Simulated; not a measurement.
## Molecular dynamics of AlSiH4ClF2 (part 1 of 5)

System: AlSiH4ClF2.
Method: RKS PBE/def2-SVP.

It belongs to a series of runs on one base structure; here: dynamics from the highest image of the converged band.

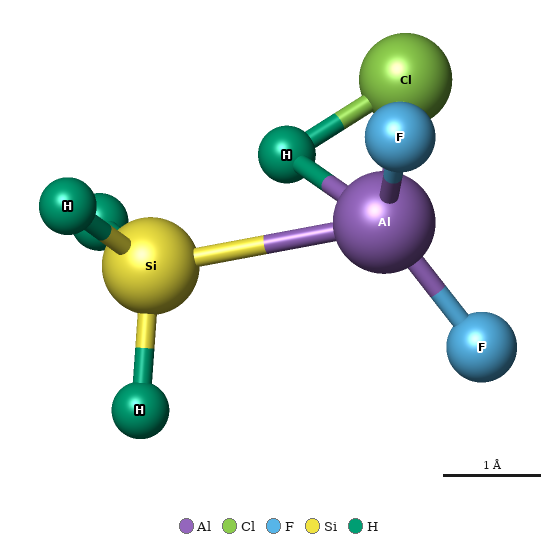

The input geometry (ball-and-stick view, seen at a tilt). Sticks mark near contacts. Bond lengths as drawn: Al–Cl 2.36 Å, Al–F 1.67 Å, Al–H 1.94 Å, Al–Si 2.55 Å, Cl–H 1.50 Å and H–Si 1.50 to 1.51 Å.

**Key numbers**

- outcome: finished
- mean temperature over the second half: 314 K
- trajectory: 200 steps, 100 fs
- ensemble: nve
- temperature in the input: 300.0 K
- time step: 0.5 fs
- potential energy (last step): −32468.7877 eV
- mean-field energy (last step): −32468.7877 eV
- largest force (length of the vector) (last step): 2.359 eV/Å
- hardware: 2 threads of Intel Xeon (Granite Rapids), 32 GiB of memory available, shared host
- wall time: 3.3 min (CPU time 6.4 min)
- peak memory: 0.16 GiB

**Remarks**

So short a trajectory is not equilibrated.

**The input**
```yaml
crystal:
  periodic: [false, false, false]
  atoms:
    - { symbol: Al, position_ang: [0.020712, -0.317979, 0.021558] }
    - { symbol: Cl, position_ang: [-0.197561, 0.533097, 2.215727] }
    - { symbol: F, position_ang: [1.468633, 0.24306, -0.604434] }
    - { symbol: F, position_ang: [-1.416943, 0.002077, -0.774821] }
    - { symbol: Si, position_ang: [0.174821, -2.697975, 0.914498] }
    - { symbol: H, position_ang: [-0.80661, -3.467991, 0.072452] }
    - { symbol: H, position_ang: [1.58173, -3.178144, 0.692936] }
    - { symbol: H, position_ang: [-0.174463, -2.978937, 2.358875] }
    - { symbol: H, position_ang: [-0.086919, -0.918206, 1.859209] }
basis:
  gaussian: { orbitals: def2-SVP }
hamiltonian:
  xc: pbe
md:
  timestep: 0.5
  n_steps: 200
  ensemble: nve
  temperature: 300.0
  initial_velocities: maxwell_boltzmann
  seed: 3620
```

Launch command:
```bash
dft run input.yaml --threads 2 --pin off --max-ram 3072MiB --backend cpu --events-out ev --progress --plain --runs-dir out
```

**Output**
```
Engine: dft, x86_64-unknown-linux-gnu
Functional definition: PBE
  parameter kappa = 0.804
  parameter beta = 0.06672455060314922
  exchange = pbe_x(kappa = kappa, mu = beta*pi^2/3)
  correlation = pbe_c(beta = beta)
1112 factors; their error is unknown
mean field evaluation 1: about -32464.1181 eV, gradient 5.2e1 eV
mean field evaluation 2: about -32437.9373 eV, gradient 1.4e2 eV
mean field evaluation 4: about -32468.8123 eV, gradient 3.9e0 eV
mean field evaluation 8: about -32468.8664 eV, gradient 1.5e-1 eV
mean field evaluation 16: about -32468.7866 eV, gradient 2.4e-4 eV
mean field -32468.78655553 eV, -1193.2058977818 hartree, gradient 7.9e-5 eV, S^2 0.000000; 0 other end points of the search recorded, 0 dependent functions left out
the calculation of the forces begins
reference -32468.78659756 eV, -1193.2058993262 hartree; 33, 33 occupied and 69, 69 virtual orbitals, 1112 factors
md step     0: t =     0.00 fs  T =   300.0 K  F+E_penalty+E_count = -32468.78655553 eV  E_kin = 0.271446 eV  conserved = -32468.51510953 eV  (27 SCF iters)
these checks for a lower state are left out or cut short: starts, cluster_reference, orbital_swaps, neighbouring_geometries, increment
1112 factors; their error is unknown
mean field -32468.78485226 eV, -1193.2058351878 hartree, gradient 1.6e-5 eV, S^2 0.000000; 0 other end points of the search recorded, 0 dependent functions left out
the calculation of the forces begins
reference -32468.78489429 eV, -1193.2058367322 hartree; 33, 33 occupied and 69, 69 virtual orbitals, 1112 factors
md step     1: t =     0.50 fs  T =   298.1 K  F+E_penalty+E_count = -32468.78485226 eV  E_kin = 0.269751 eV  conserved = -32468.51510079 eV  (29 SCF iters)
[... from here on the SCF iterations and repeated set-up lines of each step are left out, up to the last step ...]
md step     2: t =     1.00 fs  T =   292.7 K  F+E_penalty+E_count = -32468.77994579 eV  E_kin = 0.264872 eV  conserved = -32468.51507373 eV  (29 SCF iters)
md step     3: t =     1.50 fs  T =   284.3 K  F+E_penalty+E_count = -32468.77227552 eV  E_kin = 0.257245 eV  conserved = -32468.51503095 eV  (30 SCF iters)
md step     4: t =     2.00 fs  T =   273.6 K  F+E_penalty+E_count = -32468.76252120 eV  E_kin = 0.247542 eV  conserved = -32468.51497906 eV  (30 SCF iters)
md step     5: t =     2.50 fs  T =   261.5 K  F+E_penalty+E_count = -32468.75150512 eV  E_kin = 0.236580 eV  conserved = -32468.51492542 eV  (30 SCF iters)
md step     6: t =     3.00 fs  T =   248.9 K  F+E_penalty+E_count = -32468.74007445 eV  E_kin = 0.225196 eV  conserved = -32468.51487807 eV  (30 SCF iters)
md step     7: t =     3.50 fs  T =   236.7 K  F+E_penalty+E_count = -32468.72897940 eV  E_kin = 0.214136 eV  conserved = -32468.51484318 eV  (30 SCF iters)
md step     8: t =     4.00 fs  T =   225.4 K  F+E_penalty+E_count = -32468.71877469 eV  E_kin = 0.203950 eV  conserved = -32468.51482442 eV  (30 SCF iters)
md step     9: t =     4.50 fs  T =   215.4 K  F+E_penalty+E_count = -32468.70976177 eV  E_kin = 0.194940 eV  conserved = -32468.51482219 eV  (30 SCF iters)
md step    10: t =     5.00 fs  T =   206.8 K  F+E_penalty+E_count = -32468.70198263 eV  E_kin = 0.187149 eV  conserved = -32468.51483351 eV  (30 SCF iters)
md step    11: t =     5.50 fs  T =   199.4 K  F+E_penalty+E_count = -32468.69526388 eV  E_kin = 0.180411 eV  conserved = -32468.51485324 eV  (30 SCF iters)
md step    12: t =     6.00 fs  T =   192.8 K  F+E_penalty+E_count = -32468.68929707 eV  E_kin = 0.174422 eV  conserved = -32468.51487522 eV  (30 SCF iters)
md step    13: t =     6.50 fs  T =   186.6 K  F+E_penalty+E_count = -32468.68373570 eV  E_kin = 0.168842 eV  conserved = -32468.51489352 eV  (30 SCF iters)
md step    14: t =     7.00 fs  T =   180.6 K  F+E_penalty+E_count = -32468.67828917 eV  E_kin = 0.163386 eV  conserved = -32468.51490363 eV  (30 SCF iters)
md step    15: t =     7.50 fs  T =   174.5 K  F+E_penalty+E_count = -32468.67279652 eV  E_kin = 0.157894 eV  conserved = -32468.51490251 eV  (30 SCF iters)
md step    16: t =     8.00 fs  T =   168.4 K  F+E_penalty+E_count = -32468.66727218 eV  E_kin = 0.152383 eV  conserved = -32468.51488934 eV  (30 SCF iters)
md step    17: t =     8.50 fs  T =   162.5 K  F+E_penalty+E_count = -32468.66191829 eV  E_kin = 0.147053 eV  conserved = -32468.51486534 eV  (30 SCF iters)
md step    18: t =     9.00 fs  T =   157.2 K  F+E_penalty+E_count = -32468.65710666 eV  E_kin = 0.142272 eV  conserved = -32468.51483420 eV  (28 SCF iters)
md step    19: t =     9.50 fs  T =   153.1 K  F+E_penalty+E_count = -32468.65332999 eV  E_kin = 0.138531 eV  conserved = -32468.51479939 eV  (29 SCF iters)
md step    20: t =    10.00 fs  T =   150.7 K  F+E_penalty+E_count = -32468.65113688 eV  E_kin = 0.136370 eV  conserved = -32468.51476654 eV  (29 SCF iters)
md step    21: t =    10.50 fs  T =   150.6 K  F+E_penalty+E_count = -32468.65104840 eV  E_kin = 0.136308 eV  conserved = -32468.51474066 eV  (29 SCF iters)
md step    22: t =    11.00 fs  T =   153.3 K  F+E_penalty+E_count = -32468.65347491 eV  E_kin = 0.138748 eV  conserved = -32468.51472649 eV  (29 SCF iters)
md step    23: t =    11.50 fs  T =   159.1 K  F+E_penalty+E_count = -32468.65864013 eV  E_kin = 0.143913 eV  conserved = -32468.51472741 eV  (29 SCF iters)
md step    24: t =    12.00 fs  T =   167.7 K  F+E_penalty+E_count = -32468.66652710 eV  E_kin = 0.151782 eV  conserved = -32468.51474519 eV  (29 SCF iters)
md step    25: t =    12.50 fs  T =   179.1 K  F+E_penalty+E_count = -32468.67685477 eV  E_kin = 0.162076 eV  conserved = -32468.51477912 eV  (29 SCF iters)
md step    26: t =    13.00 fs  T =   192.6 K  F+E_penalty+E_count = -32468.68909123 eV  E_kin = 0.174266 eV  conserved = -32468.51482518 eV  (29 SCF iters)
md step    27: t =    13.50 fs  T =   207.4 K  F+E_penalty+E_count = -32468.70250767 eV  E_kin = 0.187629 eV  conserved = -32468.51487901 eV  (29 SCF iters)
md step    28: t =    14.00 fs  T =   222.5 K  F+E_penalty+E_count = -32468.71625688 eV  E_kin = 0.201323 eV  conserved = -32468.51493375 eV  (29 SCF iters)
md step    29: t =    14.50 fs  T =   237.1 K  F+E_penalty+E_count = -32468.72947535 eV  E_kin = 0.214492 eV  conserved = -32468.51498288 eV  (29 SCF iters)
md step    30: t =    15.00 fs  T =   250.2 K  F+E_penalty+E_count = -32468.74138726 eV  E_kin = 0.226366 eV  conserved = -32468.51502091 eV  (29 SCF iters)
md step    31: t =    15.50 fs  T =   261.2 K  F+E_penalty+E_count = -32468.75139714 eV  E_kin = 0.236353 eV  conserved = -32468.51504365 eV  (29 SCF iters)
md step    32: t =    16.00 fs  T =   269.8 K  F+E_penalty+E_count = -32468.75915766 eV  E_kin = 0.244110 eV  conserved = -32468.51504766 eV  (29 SCF iters)
md step    33: t =    16.50 fs  T =   275.8 K  F+E_penalty+E_count = -32468.76460828 eV  E_kin = 0.249573 eV  conserved = -32468.51503510 eV  (29 SCF iters)
md step    34: t =    17.00 fs  T =   279.6 K  F+E_penalty+E_count = -32468.76796194 eV  E_kin = 0.252954 eV  conserved = -32468.51500759 eV  (29 SCF iters)
md step    35: t =    17.50 fs  T =   281.5 K  F+E_penalty+E_count = -32468.76966142 eV  E_kin = 0.254690 eV  conserved = -32468.51497093 eV  (29 SCF iters)
md step    36: t =    18.00 fs  T =   282.2 K  F+E_penalty+E_count = -32468.77029244 eV  E_kin = 0.255361 eV  conserved = -32468.51493184 eV  (29 SCF iters)
md step    37: t =    18.50 fs  T =   282.5 K  F+E_penalty+E_count = -32468.77047781 eV  E_kin = 0.255580 eV  conserved = -32468.51489739 eV  (28 SCF iters)
md step    38: t =    19.00 fs  T =   282.8 K  F+E_penalty+E_count = -32468.77076738 eV  E_kin = 0.255894 eV  conserved = -32468.51487338 eV  (28 SCF iters)
md step    39: t =    19.50 fs  T =   283.7 K  F+E_penalty+E_count = -32468.77154664 eV  E_kin = 0.256683 eV  conserved = -32468.51486322 eV  (28 SCF iters)
md step    40: t =    20.00 fs  T =   285.3 K  F+E_penalty+E_count = -32468.77298193 eV  E_kin = 0.258115 eV  conserved = -32468.51486743 eV  (28 SCF iters)
md step    41: t =    20.50 fs  T =   287.5 K  F+E_penalty+E_count = -32468.77501195 eV  E_kin = 0.260128 eV  conserved = -32468.51488360 eV  (29 SCF iters)
md step    42: t =    21.00 fs  T =   290.1 K  F+E_penalty+E_count = -32468.77738501 eV  E_kin = 0.262478 eV  conserved = -32468.51490687 eV  (29 SCF iters)
md step    43: t =    21.50 fs  T =   292.7 K  F+E_penalty+E_count = -32468.77973220 eV  E_kin = 0.264800 eV  conserved = -32468.51493180 eV  (29 SCF iters)
md step    44: t =    22.00 fs  T =   294.8 K  F+E_penalty+E_count = -32468.78165660 eV  E_kin = 0.266704 eV  conserved = -32468.51495265 eV  (29 SCF iters)
md step    45: t =    22.50 fs  T =   296.0 K  F+E_penalty+E_count = -32468.78282385 eV  E_kin = 0.267859 eV  conserved = -32468.51496517 eV  (29 SCF iters)
md step    46: t =    23.00 fs  T =   296.3 K  F+E_penalty+E_count = -32468.78303505 eV  E_kin = 0.268070 eV  conserved = -32468.51496538 eV  (28 SCF iters)
md step    47: t =    23.50 fs  T =   295.4 K  F+E_penalty+E_count = -32468.78227873 eV  E_kin = 0.267327 eV  conserved = -32468.51495168 eV  (28 SCF iters)
md step    48: t =    24.00 fs  T =   293.8 K  F+E_penalty+E_count = -32468.78075331 eV  E_kin = 0.265827 eV  conserved = -32468.51492588 eV  (29 SCF iters)
md step    49: t =    24.50 fs  T =   291.7 K  F+E_penalty+E_count = -32468.77885669 eV  E_kin = 0.263967 eV  conserved = -32468.51488985 eV  (29 SCF iters)
md step    50: t =    25.00 fs  T =   289.9 K  F+E_penalty+E_count = -32468.77715400 eV  E_kin = 0.262306 eV  conserved = -32468.51484752 eV  (29 SCF iters)
md step    51: t =    25.50 fs  T =   289.0 K  F+E_penalty+E_count = -32468.77631812 eV  E_kin = 0.261515 eV  conserved = -32468.51480335 eV  (29 SCF iters)
md step    52: t =    26.00 fs  T =   289.9 K  F+E_penalty+E_count = -32468.77705371 eV  E_kin = 0.262291 eV  conserved = -32468.51476260 eV  (28 SCF iters)
md step    53: t =    26.50 fs  T =   293.2 K  F+E_penalty+E_count = -32468.78000972 eV  E_kin = 0.265279 eV  conserved = -32468.51473103 eV  (29 SCF iters)
md step    54: t =    27.00 fs  T =   299.5 K  F+E_penalty+E_count = -32468.78569078 eV  E_kin = 0.270977 eV  conserved = -32468.51471346 eV  (29 SCF iters)
md step    55: t =    27.50 fs  T =   309.1 K  F+E_penalty+E_count = -32468.79438211 eV  E_kin = 0.279669 eV  conserved = -32468.51471309 eV  (29 SCF iters)
md step    56: t =    28.00 fs  T =   322.0 K  F+E_penalty+E_count = -32468.80610036 eV  E_kin = 0.291370 eV  conserved = -32468.51473074 eV  (29 SCF iters)
md step    57: t =    28.50 fs  T =   338.0 K  F+E_penalty+E_count = -32468.82058095 eV  E_kin = 0.305816 eV  conserved = -32468.51476482 eV  (29 SCF iters)
md step    58: t =    29.00 fs  T =   356.4 K  F+E_penalty+E_count = -32468.83730534 eV  E_kin = 0.322494 eV  conserved = -32468.51481117 eV  (28 SCF iters)
md step    59: t =    29.50 fs  T =   376.5 K  F+E_penalty+E_count = -32468.85556596 eV  E_kin = 0.340702 eV  conserved = -32468.51486392 eV  (28 SCF iters)
md step    60: t =    30.00 fs  T =   397.5 K  F+E_penalty+E_count = -32468.87455738 eV  E_kin = 0.359641 eV  conserved = -32468.51491664 eV  (28 SCF iters)
md step    61: t =    30.50 fs  T =   418.3 K  F+E_penalty+E_count = -32468.89347840 eV  E_kin = 0.378515 eV  conserved = -32468.51496332 eV  (28 SCF iters)
md step    62: t =    31.00 fs  T =   438.4 K  F+E_penalty+E_count = -32468.91162851 eV  E_kin = 0.396629 eV  conserved = -32468.51499950 eV  (28 SCF iters)
md step    63: t =    31.50 fs  T =   457.0 K  F+E_penalty+E_count = -32468.92848193 eV  E_kin = 0.413461 eV  conserved = -32468.51502086 eV  (28 SCF iters)
md step    64: t =    32.00 fs  T =   473.8 K  F+E_penalty+E_count = -32468.94373652 eV  E_kin = 0.428709 eV  conserved = -32468.51502748 eV  (28 SCF iters)
md step    65: t =    32.50 fs  T =   488.8 K  F+E_penalty+E_count = -32468.95732038 eV  E_kin = 0.442299 eV  conserved = -32468.51502164 eV  (27 SCF iters)
md step    66: t =    33.00 fs  T =   502.2 K  F+E_penalty+E_count = -32468.96936205 eV  E_kin = 0.454356 eV  conserved = -32468.51500562 eV  (27 SCF iters)
md step    67: t =    33.50 fs  T =   514.1 K  F+E_penalty+E_count = -32468.98013465 eV  E_kin = 0.465150 eV  conserved = -32468.51498489 eV  (28 SCF iters)
md step    68: t =    34.00 fs  T =   525.0 K  F+E_penalty+E_count = -32468.98997236 eV  E_kin = 0.475006 eV  conserved = -32468.51496589 eV  (28 SCF iters)
md step    69: t =    34.50 fs  T =   535.2 K  F+E_penalty+E_count = -32468.99917718 eV  E_kin = 0.484224 eV  conserved = -32468.51495341 eV  (28 SCF iters)
md step    70: t =    35.00 fs  T =   544.8 K  F+E_penalty+E_count = -32469.00793630 eV  E_kin = 0.492984 eV  conserved = -32468.51495202 eV  (27 SCF iters)
md step    71: t =    35.50 fs  T =   554.0 K  F+E_penalty+E_count = -32469.01625779 eV  E_kin = 0.501294 eV  conserved = -32468.51496329 eV  (28 SCF iters)
md step    72: t =    36.00 fs  T =   562.5 K  F+E_penalty+E_count = -32469.02394489 eV  E_kin = 0.508959 eV  conserved = -32468.51498625 eV  (27 SCF iters)
md step    73: t =    36.50 fs  T =   569.8 K  F+E_penalty+E_count = -32469.03061181 eV  E_kin = 0.515594 eV  conserved = -32468.51501777 eV  (27 SCF iters)
md step    74: t =    37.00 fs  T =   575.5 K  F+E_penalty+E_count = -32469.03573785 eV  E_kin = 0.520686 eV  conserved = -32468.51505197 eV  (28 SCF iters)
md step    75: t =    37.50 fs  T =   578.8 K  F+E_penalty+E_count = -32469.03875353 eV  E_kin = 0.523670 eV  conserved = -32468.51508358 eV  (28 SCF iters)
md step    76: t =    38.00 fs  T =   579.2 K  F+E_penalty+E_count = -32469.03913325 eV  E_kin = 0.524027 eV  conserved = -32468.51510629 eV  (27 SCF iters)
md step    77: t =    38.50 fs  T =   576.2 K  F+E_penalty+E_count = -32469.03648650 eV  E_kin = 0.521370 eV  conserved = -32468.51511639 eV  (28 SCF iters)
md step    78: t =    39.00 fs  T =   569.7 K  F+E_penalty+E_count = -32469.03062277 eV  E_kin = 0.515511 eV  conserved = -32468.51511173 eV  (27 SCF iters)
md step    79: t =    39.50 fs  T =   559.8 K  F+E_penalty+E_count = -32469.02158804 eV  E_kin = 0.506496 eV  conserved = -32468.51509241 eV  (27 SCF iters)
md step    80: t =    40.00 fs  T =   546.6 K  F+E_penalty+E_count = -32469.00966646 eV  E_kin = 0.494608 eV  conserved = -32468.51505871 eV  (28 SCF iters)
md step    81: t =    40.50 fs  T =   530.9 K  F+E_penalty+E_count = -32468.99536057 eV  E_kin = 0.480345 eV  conserved = -32468.51501571 eV  (28 SCF iters)
md step    82: t =    41.00 fs  T =   513.2 K  F+E_penalty+E_count = -32468.97933797 eV  E_kin = 0.464371 eV  conserved = -32468.51496664 eV  (28 SCF iters)
md step    83: t =    41.50 fs  T =   494.5 K  F+E_penalty+E_count = -32468.96237169 eV  E_kin = 0.447456 eV  conserved = -32468.51491531 eV  (27 SCF iters)
md step    84: t =    42.00 fs  T =   475.7 K  F+E_penalty+E_count = -32468.94527053 eV  E_kin = 0.430403 eV  conserved = -32468.51486732 eV  (27 SCF iters)
md step    85: t =    42.50 fs  T =   457.5 K  F+E_penalty+E_count = -32468.92880136 eV  E_kin = 0.413975 eV  conserved = -32468.51482648 eV  (27 SCF iters)
md step    86: t =    43.00 fs  T =   440.8 K  F+E_penalty+E_count = -32468.91362048 eV  E_kin = 0.398824 eV  conserved = -32468.51479666 eV  (27 SCF iters)
md step    87: t =    43.50 fs  T =   426.0 K  F+E_penalty+E_count = -32468.90021273 eV  E_kin = 0.385432 eV  conserved = -32468.51478024 eV  (27 SCF iters)
md step    88: t =    44.00 fs  T =   413.4 K  F+E_penalty+E_count = -32468.88885121 eV  E_kin = 0.374073 eV  conserved = -32468.51477813 eV  (27 SCF iters)
md step    89: t =    44.50 fs  T =   403.2 K  F+E_penalty+E_count = -32468.87958186 eV  E_kin = 0.364792 eV  conserved = -32468.51478956 eV  (27 SCF iters)
md step    90: t =    45.00 fs  T =   395.0 K  F+E_penalty+E_count = -32468.87223613 eV  E_kin = 0.357424 eV  conserved = -32468.51481191 eV  (27 SCF iters)
md step    91: t =    45.50 fs  T =   388.6 K  F+E_penalty+E_count = -32468.86647093 eV  E_kin = 0.351630 eV  conserved = -32468.51484136 eV  (28 SCF iters)
md step    92: t =    46.00 fs  T =   383.5 K  F+E_penalty+E_count = -32468.86183010 eV  E_kin = 0.346957 eV  conserved = -32468.51487336 eV  (27 SCF iters)
md step    93: t =    46.50 fs  T =   379.0 K  F+E_penalty+E_count = -32468.85781933 eV  E_kin = 0.342916 eV  conserved = -32468.51490288 eV  (28 SCF iters)
md step    94: t =    47.00 fs  T =   374.7 K  F+E_penalty+E_count = -32468.85398602 eV  E_kin = 0.339062 eV  conserved = -32468.51492443 eV  (27 SCF iters)
md step    95: t =    47.50 fs  T =   370.3 K  F+E_penalty+E_count = -32468.84999732 eV  E_kin = 0.335062 eV  conserved = -32468.51493511 eV  (28 SCF iters)
md step    96: t =    48.00 fs  T =   365.6 K  F+E_penalty+E_count = -32468.84569729 eV  E_kin = 0.330766 eV  conserved = -32468.51493170 eV  (28 SCF iters)
md step    97: t =    48.50 fs  T =   360.5 K  F+E_penalty+E_count = -32468.84114470 eV  E_kin = 0.326230 eV  conserved = -32468.51491421 eV  (29 SCF iters)
md step    98: t =    49.00 fs  T =   355.6 K  F+E_penalty+E_count = -32468.83661235 eV  E_kin = 0.321726 eV  conserved = -32468.51488624 eV  (29 SCF iters)
md step    99: t =    49.50 fs  T =   351.1 K  F+E_penalty+E_count = -32468.83254167 eV  E_kin = 0.317689 eV  conserved = -32468.51485267 eV  (26 SCF iters)
md step   100: t =    50.00 fs  T =   347.7 K  F+E_penalty+E_count = -32468.82945946 eV  E_kin = 0.314639 eV  conserved = -32468.51482091 eV  (30 SCF iters)
md step   101: t =    50.50 fs  T =   346.0 K  F+E_penalty+E_count = -32468.82786110 eV  E_kin = 0.313062 eV  conserved = -32468.51479949 eV  (29 SCF iters)
md step   102: t =    51.00 fs  T =   346.2 K  F+E_penalty+E_count = -32468.82808192 eV  E_kin = 0.313287 eV  conserved = -32468.51479462 eV  (29 SCF iters)
md step   103: t =    51.50 fs  T =   348.6 K  F+E_penalty+E_count = -32468.83019095 eV  E_kin = 0.315380 eV  conserved = -32468.51481063 eV  (30 SCF iters)
md step   104: t =    52.00 fs  T =   352.6 K  F+E_penalty+E_count = -32468.83392877 eV  E_kin = 0.319082 eV  conserved = -32468.51484721 eV  (28 SCF iters)
md step   105: t =    52.50 fs  T =   357.9 K  F+E_penalty+E_count = -32468.83871399 eV  E_kin = 0.323815 eV  conserved = -32468.51489921 eV  (29 SCF iters)
md step   106: t =    53.00 fs  T =   363.3 K  F+E_penalty+E_count = -32468.84372115 eV  E_kin = 0.328763 eV  conserved = -32468.51495860 eV  (28 SCF iters)
md step   107: t =    53.50 fs  T =   368.0 K  F+E_penalty+E_count = -32468.84801115 eV  E_kin = 0.332996 eV  conserved = -32468.51501497 eV  (29 SCF iters)
md step   108: t =    54.00 fs  T =   370.9 K  F+E_penalty+E_count = -32468.85068946 eV  E_kin = 0.335631 eV  conserved = -32468.51505863 eV  (28 SCF iters)
```
